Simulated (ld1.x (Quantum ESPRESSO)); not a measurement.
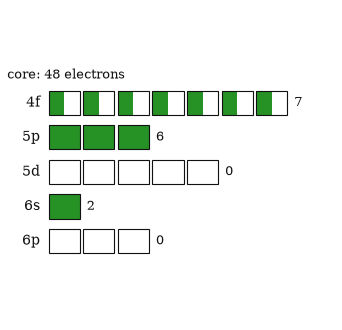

Fig. 1: The valence shells of the reference configuration: a box for each of the 2l + 1 orbitals, shaded by the share of the shell that is filled, with the electron count at the right.

**Eu: pseudopotential generation**

Europium (Eu, Z = 63), core [Kr] 4d10 5s2, reference valence 4f7 5p6 5d0 6s2 6p0, valence charge 15. Level asked for: PAW potential, LDA (PZ), scalar-relativistic, made with ld1.x (Quantum ESPRESSO) 7.5.

**Input file**
```
 &input
   title='Eu', zed=63., rel=1, dft='PZ', iswitch=3,
   config='[Xe] 4f7 5d0 6s2 6p0',
   nld=4, rlderiv=3.75, eminld=-4.0, emaxld=5.0, deld=0.02
 /
 &inputp
   pseudotype=3, lpaw=.true., tm=.true., lloc=-1, rcloc=1.15,
   nlcc=.true., rcore=1.30,
   which_augfun='BG', rmatch_augfun=1.00,
   file_pseudopw='Eu.UPF', file_wfcaegen='ae.wfc', file_wfcncgen='nc.wfc', file_beta='beta', file_chi='chi', file_wfcusgen='us.wfc'
 /
8
6S  1  0   2.00   0.00  2.95  3.45  0.0
6S  1  0   0.00   0.95  2.95  3.45  0.0
5P  2  1   6.00   0.00  2.65  3.05  0.0
6P  3  1   0.00   0.00  2.65  3.05  0.0
5D  3  2   0.00   0.00  2.15  2.80  0.0
5D  3  2   0.00   4.65  2.15  2.80  0.0
4F  4  3   7.00   0.00  1.00  1.40  0.0
4F  4  3   0.00   0.15  1.00  1.40  0.0
 &test
   configts(1)='4f7 5p6 5d0 6s2 6p0'
 /
```

Hardware: 1 CPU thread, shared host.

Launched with:
```bash
ld1.x < Eu.in > Eu.out
```

**Log**
```
     Program LD1 v.7.5
     --------------------------- All-electron run ----------------------------

     Eu
     scalar relativistic calculation

     atomic number is 63.00
     dft =PZ   lsd =0 sic =0 latt =0  beta=0.20 tr2=1.0E-14
     Exchange-correlation= PZ
                           (   1   1   0   0   0   0   0)
     mesh =1261 r(mesh) = 100.16965 a.u. xmin = -7.00 dx = 0.01250
     1 Ry =  13.60569312 eV, c = 137.03599908

     n l     nl                  e(Ry)          e(Ha)          e(eV)
     1 0     1S 1( 2.00)     -3551.8317     -1775.9158    -48325.1319
     2 0     2S 1( 2.00)      -583.3357      -291.6679     -7936.6866
     2 1     2P 1( 6.00)      -519.9557      -259.9779     -7074.3579
     3 0     3S 1( 2.00)      -128.3260       -64.1630     -1745.9640
     3 1     3P 1( 6.00)      -108.6022       -54.3011     -1477.6078
     4 0     4S 1( 2.00)       -25.4371       -12.7185      -346.0889
     4 1     4P 1( 6.00)       -18.9449        -9.4724      -257.7580
     3 2     3D 1(10.00)       -82.1753       -41.0876     -1118.0518
     5 0     5S 1( 2.00)        -3.2918        -1.6459       -44.7872
     5 1     5P 1( 6.00)        -1.7544        -0.8772       -23.8700
     4 2     4D 1(10.00)        -9.8999        -4.9500      -134.6950
     4 3     4F 1( 7.00)        -0.2142        -0.1071        -2.9149
     5 2     5D 1( 0.00)        -0.1261        -0.0630        -1.7155
     6 0     6S 1( 2.00)        -0.2770        -0.1385        -3.7693
     6 1     6P 1( 0.00)        -0.0915        -0.0458        -1.2453

     final scf error:  6.1E-15 reached in  37 iterations

     Etot =  -21673.365218 Ry,  -10836.682609 Ha, -294881.156096 eV

     Ekin =   23215.589506 Ry,   11607.794753 Ha,  315864.186491 eV
     Encl =  -52843.711517 Ry,  -26421.855758 Ha, -718975.322377 eV
     Eh   =    8423.951879 Ry,    4211.975940 Ha,  114613.704154 eV
     Exc  =    -469.195087 Ry,    -234.597543 Ha,   -6383.724364 eV

     normalization and overlap integrals

     s(1S/1S) =  1.000000  <r> =   0.0223  <r2> =    0.0007  r(max) =   0.0142
     s(2S/2S) =  1.000000  <r> =   0.0952  <r2> =    0.0107  r(max) =   0.0806
     s(2P/2P) =  1.000000  <r> =   0.0839  <r2> =    0.0086  r(max) =   0.0652
     s(3S/3S) =  1.000000  <r> =   0.2498  <r2> =    0.0713  r(max) =   0.2304
     s(3P/3P) =  1.000000  <r> =   0.2482  <r2> =    0.0714  r(max) =   0.2247
     s(4S/4S) =  1.000000  <r> =   0.5663  <r2> =    0.3621  r(max) =   0.5256
     s(4P/4P) =  1.000000  <r> =   0.5997  <r2> =    0.4093  r(max) =   0.5526
     s(3D/3D) =  1.000000  <r> =   0.2260  <r2> =    0.0601  r(max) =   0.1839
     s(5S/5S) =  1.000000  <r> =   1.3797  <r2> =    2.1451  r(max) =   1.2298
     s(5P/5P) =  1.000000  <r> =   1.6323  <r2> =    3.0381  r(max) =   1.4111
     s(4D/4D) =  1.000000  <r> =   0.6545  <r2> =    0.4974  r(max) =   0.5737
     s(4F/4F) =  1.000001  <r> =   0.9768  <r2> =    1.3453  r(max) =   0.5882
     s(5D/5D) =  1.000000  <r> =   3.3089  <r2> =   13.8093  r(max) =   2.1855
     s(6S/6S) =  1.000000  <r> =   4.2059  <r2> =   20.1288  r(max) =   3.5586
     s(6P/6P) =  1.000000  <r> =   5.9179  <r2> =   40.2698  r(max) =   4.9252

     ------------------------ End of All-electron run ------------------------

     --------------------- Generating PAW atomic setup --------------------

      Generating local potential from pseudized AE potential:
      Matching radius rcloc =   1.1500

      Local pseudo, rcloc= 1.141 Estimated cut-off energy=    19.07 Ry

      Computing core charge for nlcc:

       r > 1.31 : true rho core
       r < 1.31 : rho core = a sin(br)/r    a=   4.59  b=   1.98

      Integrated core pseudo-charge :   4.46
      Wfc-us  6S rcutus= 3.428  Estimated cut-off energy=    10.45 Ry
      Wfc-us  6S rcutus= 3.428  Estimated cut-off energy=     6.01 Ry
      Wfc-us  5P rcutus= 3.025  Estimated cut-off energy=     9.56 Ry
      Wfc-us  6P rcutus= 3.025  Estimated cut-off energy=    17.97 Ry
      Wfc-us  5D rcutus= 2.806  Estimated cut-off energy=    14.33 Ry
      Wfc-us  5D rcutus= 2.806  Estimated cut-off energy=    16.03 Ry
      Wfc-us  4F rcutus= 1.394  Estimated cut-off energy=    81.53 Ry
      Wfc-us  4F rcutus= 1.394  Estimated cut-off energy=    85.59 Ry

     Required augmentation: BG   radius:    1.000000
     Message from routine us2paw:
     WARNING: using Bloechl style augmentation functions is not a good idea, as analytical overlap are not implemented in pwscf: use BESSEL or GAUSS instead.
     Message from routine us2paw:
     WARNING: using Bloechl style augmentation functions is not a good idea, as analytical overlap are not implemented in pwscf: use BESSEL or GAUSS instead.
     Message from routine us2paw:
     WARNING: using Bloechl style augmentation functions is not a good idea, as analytical overlap are not implemented in pwscf: use BESSEL or GAUSS instead.
     Message from routine us2paw:
     WARNING: using Bloechl style augmentation functions is not a good idea, as analytical overlap are not implemented in pwscf: use BESSEL or GAUSS instead.
     Message from routine us2paw:
     WARNING: using Bloechl style augmentation functions is not a good idea, as analytical overlap are not implemented in pwscf: use BESSEL or GAUSS instead.
     Message from routine us2paw:
     WARNING: using Bloechl style augmentation functions is not a good idea, as analytical overlap are not implemented in pwscf: use BESSEL or GAUSS instead.
     Message from routine us2paw:
     WARNING: using Bloechl style augmentation functions is not a good idea, as analytical overlap are not implemented in pwscf: use BESSEL or GAUSS instead.
     Message from routine us2paw:
     WARNING: using Bloechl style augmentation functions is not a good idea, as analytical overlap are not implemented in pwscf: use BESSEL or GAUSS instead.
     Message from routine us2paw:
     WARNING: using Bloechl style augmentation functions is not a good idea, as analytical overlap are not implemented in pwscf: use BESSEL or GAUSS instead.
     Message from routine us2paw:
     WARNING: using Bloechl style augmentation functions is not a good idea, as analytical overlap are not implemented in pwscf: use BESSEL or GAUSS instead.
     Message from routine us2paw:
     WARNING: using Bloechl style augmentation functions is not a good idea, as analytical overlap are not implemented in pwscf: use BESSEL or GAUSS instead.
     Message from routine us2paw:
     WARNING: using Bloechl style augmentation functions is not a good idea, as analytical overlap are not implemented in pwscf: use BESSEL or GAUSS instead.
     Message from routine us2paw:
     WARNING: using Bloechl style augmentation functions is not a good idea, as analytical overlap are not implemented in pwscf: use BESSEL or GAUSS instead.
     Message from routine us2paw:
     WARNING: using Bloechl style augmentation functions is not a good idea, as analytical overlap are not implemented in pwscf: use BESSEL or GAUSS instead.
     Message from routine us2paw:
     WARNING: using Bloechl style augmentation functions is not a good idea, as analytical overlap are not implemented in pwscf: use BESSEL or GAUSS instead.
     Message from routine us2paw:
     WARNING: using Bloechl style augmentation functions is not a good idea, as analytical overlap are not implemented in pwscf: use BESSEL or GAUSS instead.
     Message from routine us2paw:
     WARNING: using Bloechl style augmentation functions is not a good idea, as analytical overlap are not implemented in pwscf: use BESSEL or GAUSS instead.
     Message from routine us2paw:
     WARNING: using Bloechl style augmentation functions is not a good idea, as analytical overlap are not implemented in pwscf: use BESSEL or GAUSS instead.
     Message from routine us2paw:
     WARNING: using Bloechl style augmentation functions is not a good idea, as analytical overlap are not implemented in pwscf: use BESSEL or GAUSS instead.
     Message from routine us2paw:
     WARNING: using Bloechl style augmentation functions is not a good idea, as analytical overlap are not implemented in pwscf: use BESSEL or GAUSS instead.
     Message from routine us2paw:
     WARNING: using Bloechl style augmentation functions is not a good idea, as analytical overlap are not implemented in pwscf: use BESSEL or GAUSS instead.
     Message from routine us2paw:
     WARNING: using Bloechl style augmentation functions is not a good idea, as analytical overlap are not implemented in pwscf: use BESSEL or GAUSS instead.
     Message from routine us2paw:
     WARNING: using Bloechl style augmentation functions is not a good idea, as analytical overlap are not implemented in pwscf: use BESSEL or GAUSS instead.
     Message from routine us2paw:
     WARNING: using Bloechl style augmentation functions is not a good idea, as analytical overlap are not implemented in pwscf: use BESSEL or GAUSS instead.
     Message from routine us2paw:
     WARNING: using Bloechl style augmentation functions is not a good idea, as analytical overlap are not implemented in pwscf: use BESSEL or GAUSS instead.
     Message from routine us2paw:
     WARNING: using Bloechl style augmentation functions is not a good idea, as analytical overlap are not implemented in pwscf: use BESSEL or GAUSS instead.
     Message from routine us2paw:
     WARNING: using Bloechl style augmentation functions is not a good idea, as analytical overlap are not implemented in pwscf: use BESSEL or GAUSS instead.
     Message from routine us2paw:
     WARNING: using Bloechl style augmentation functions is not a good idea, as analytical overlap are not implemented in pwscf: use BESSEL or GAUSS instead.
     Message from routine us2paw:
     WARNING: using Bloechl style augmentation functions is not a good idea, as analytical overlap are not implemented in pwscf: use BESSEL or GAUSS instead.
     Gaussians generated with zeta:    33.062500

     Estimated PAW energy = -584.999038 Ryd

     The PAW screened D coefficients
    12.70722    -2.43925     0.00000     0.00000     0.00000     0.00000
     0.00000     0.00000
    -2.43925     0.90729     0.00000     0.00000     0.00000     0.00000
     0.00000     0.00000
     0.00000     0.00000    -0.01755     1.57042     0.00000     0.00000
     0.00000     0.00000
     0.00000     0.00000     1.57042     1.71557     0.00000     0.00000
     0.00000     0.00000
     0.00000     0.00000     0.00000     0.00000     0.15184     0.12948
     0.00000     0.00000
     0.00000     0.00000     0.00000     0.00000     0.12948     0.65030
     0.00000     0.00000
     0.00000     0.00000     0.00000     0.00000     0.00000     0.00000
    -1.57411    -0.82902
     0.00000     0.00000     0.00000     0.00000     0.00000     0.00000
    -0.82902    -0.43201

     The PAW descreened D coefficients (US)
   -46.56485    21.77708     0.00000     0.00000     0.00000     0.00000
     0.00000     0.00000
    21.77708    -7.51965     0.00000     0.00000     0.00000     0.00000
     0.00000     0.00000
     0.00000     0.00000    32.03465   -12.73022     0.00000     0.00000
     0.00000     0.00000
     0.00000     0.00000   -12.73022   -17.82701     0.00000     0.00000
     0.00000     0.00000
     0.00000     0.00000     0.00000     0.00000     3.16141     8.98973
     0.00000     0.00000
     0.00000     0.00000     0.00000     0.00000     8.98973     7.89604
     0.00000     0.00000
     0.00000     0.00000     0.00000     0.00000     0.00000     0.00000
    35.32504    20.39809
     0.00000     0.00000     0.00000     0.00000     0.00000     0.00000
    20.39809    11.78531

     ------------------- End of pseudopotential generation -------------------

     --------------------------- All-electron run ----------------------------

     Eu
     scalar relativistic calculation

     atomic number is 63.00
     dft = SLA  PZ   NOGX NOGC   lsd =0 sic =0 latt =0  beta=0.20 tr2=1.0E-14
     Exchange-correlation=  SLA  PZ   NOGX NOGC
                           (   1   1   0   0   0   0   0)
     mesh =1261 r(mesh) = 100.16965 a.u. xmin = -7.00 dx = 0.01250
     1 Ry =  13.60569312 eV, c = 137.03599908

     n l     nl                  e(Ry)          e(Ha)          e(eV)
     1 0     1S 1( 2.00)     -3551.8317     -1775.9158    -48325.1319
     2 0     2S 1( 2.00)      -583.3357      -291.6679     -7936.6866
     2 1     2P 1( 6.00)      -519.9557      -259.9779     -7074.3579
     3 0     3S 1( 2.00)      -128.3260       -64.1630     -1745.9640
     3 1     3P 1( 6.00)      -108.6022       -54.3011     -1477.6078
     4 0     4S 1( 2.00)       -25.4371       -12.7185      -346.0889
     4 1     4P 1( 6.00)       -18.9449        -9.4724      -257.7580
     3 2     3D 1(10.00)       -82.1753       -41.0876     -1118.0518
     5 0     5S 1( 2.00)        -3.2918        -1.6459       -44.7872
     5 1     5P 1( 6.00)        -1.7544        -0.8772       -23.8700
     4 2     4D 1(10.00)        -9.8999        -4.9500      -134.6950
     4 3     4F 1( 7.00)        -0.2142        -0.1071        -2.9149
     5 2     5D 1( 0.00)        -0.1261        -0.0630        -1.7155
     6 0     6S 1( 2.00)        -0.2770        -0.1385        -3.7693
     6 1     6P 1( 0.00)        -0.0915        -0.0458        -1.2453

     final scf error:  6.1E-15 reached in  37 iterations

     Etot =  -21673.365218 Ry,  -10836.682609 Ha, -294881.156096 eV

     Ekin =   23215.589506 Ry,   11607.794753 Ha,  315864.186491 eV
     Encl =  -52843.711517 Ry,  -26421.855758 Ha, -718975.322377 eV
     Eh   =    8423.951879 Ry,    4211.975940 Ha,  114613.704154 eV
     Exc  =    -469.195087 Ry,    -234.597543 Ha,   -6383.724364 eV

     normalization and overlap integrals

     s(1S/1S) =  1.000000  <r> =   0.0223  <r2> =    0.0007  r(max) =   0.0142
     s(2S/2S) =  1.000000  <r> =   0.0952  <r2> =    0.0107  r(max) =   0.0806
     s(2P/2P) =  1.000000  <r> =   0.0839  <r2> =    0.0086  r(max) =   0.0652
     s(3S/3S) =  1.000000  <r> =   0.2498  <r2> =    0.0713  r(max) =   0.2304
     s(3P/3P) =  1.000000  <r> =   0.2482  <r2> =    0.0714  r(max) =   0.2247
     s(4S/4S) =  1.000000  <r> =   0.5663  <r2> =    0.3621  r(max) =   0.5256
     s(4P/4P) =  1.000000  <r> =   0.5997  <r2> =    0.4093  r(max) =   0.5526
     s(3D/3D) =  1.000000  <r> =   0.2260  <r2> =    0.0601  r(max) =   0.1839
     s(5S/5S) =  1.000000  <r> =   1.3797  <r2> =    2.1451  r(max) =   1.2298
     s(5P/5P) =  1.000000  <r> =   1.6323  <r2> =    3.0381  r(max) =   1.4111
     s(4D/4D) =  1.000000  <r> =   0.6545  <r2> =    0.4974  r(max) =   0.5737
     s(4F/4F) =  1.000001  <r> =   0.9768  <r2> =    1.3453  r(max) =   0.5882
     s(5D/5D) =  1.000000  <r> =   3.3089  <r2> =   13.8093  r(max) =   2.1855
     s(6S/6S) =  1.000000  <r> =   4.2059  <r2> =   20.1288  r(max) =   3.5586
     s(6P/6P) =  1.000000  <r> =   5.9179  <r2> =   40.2698  r(max) =   4.9252

     ------------------------ End of All-electron run ------------------------

     Computing logarithmic derivative in   3.76457

       Warning: n=1, l=0 expected 0 nodes, found 1
       Setting wfc to zero for this iteration
       (This warning will only be printed once per wavefunction)

       Zero norm: self consistency problem; state:  4 (l=  0, j=0.0)

       Warning: n=2, l=1 expected 0 nodes, found 2
       Setting wfc to zero for this iteration
       (This warning will only be printed once per wavefunction)

       Zero norm: self consistency problem; state:  4 (l=  0, j=0.0)
       Zero norm: self consistency problem; state:  2 (l=  1, j=0.0)
       Zero norm: self consistency problem; state:  4 (l=  0, j=0.0)
       Zero norm: self consistency problem; state:  4 (l=  0, j=0.0)
       Zero norm: self consistency problem; state:  4 (l=  0, j=0.0)
       Zero norm: self consistency problem; state:  2 (l=  1, j=0.0)
       Zero norm: self consistency problem; state:  4 (l=  0, j=0.0)
       Zero norm: self consistency problem; state:  4 (l=  0, j=0.0)

       Warning: n=4, l=3 expected 0 nodes, found 1
       Setting wfc to zero for this iteration
       (This warning will only be printed once per wavefunction)

       Zero norm: self consistency problem; state:  1 (l=  3, j=0.0)
       Zero norm: self consistency problem; state:  2 (l=  1, j=0.0)

 %%%%%%%%%%%%%%%%%%%%%%%%%%%%%%%%%%%%%%%%%%%%%%%%%%%%%%%%%%%%%%%%%%%%%%%%%%%%%%
     Error in routine new_paw_hamiltonian (1):
     negative rho
 %%%%%%%%%%%%%%%%%%%%%%%%%%%%%%%%%%%%%%%%%%%%%%%%%%%%%%%%%%%%%%%%%%%%%%%%%%%%%%

     stopping ...
```

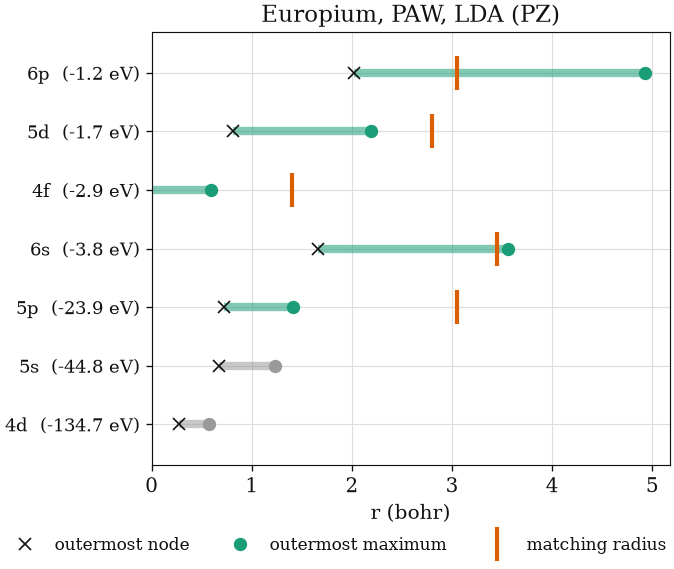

Fig. 2: Outer shells of the all-electron reference atom: each bar runs from the outermost node (or the nucleus) to the outermost maximum of u(r); the tick is the radius chosen for the pseudo-wave. Shells without a tick have no pseudo-wave of their own. Levels, nodes and maxima are from ld1.x, scalar-relativistic.

- Radii against the shells: 5p: 3.05 bohr, outside the maximum; 6s: 3.45 bohr, between node and maximum; 4f: 1.40 bohr, outside the maximum; 5d: 2.80 bohr, outside the maximum; 6p: 3.05 bohr, between node and maximum.

**Outcome**

```
 quantity                value
  outcome  ended with an error
wall time               0.81 s
```

**Diagnosis**

The generator stopped with the message “new_paw_hamiltonian: negative rho”. In words: the spherical valence density built from the smooth waves and the augmentation charge turned negative at some radius.
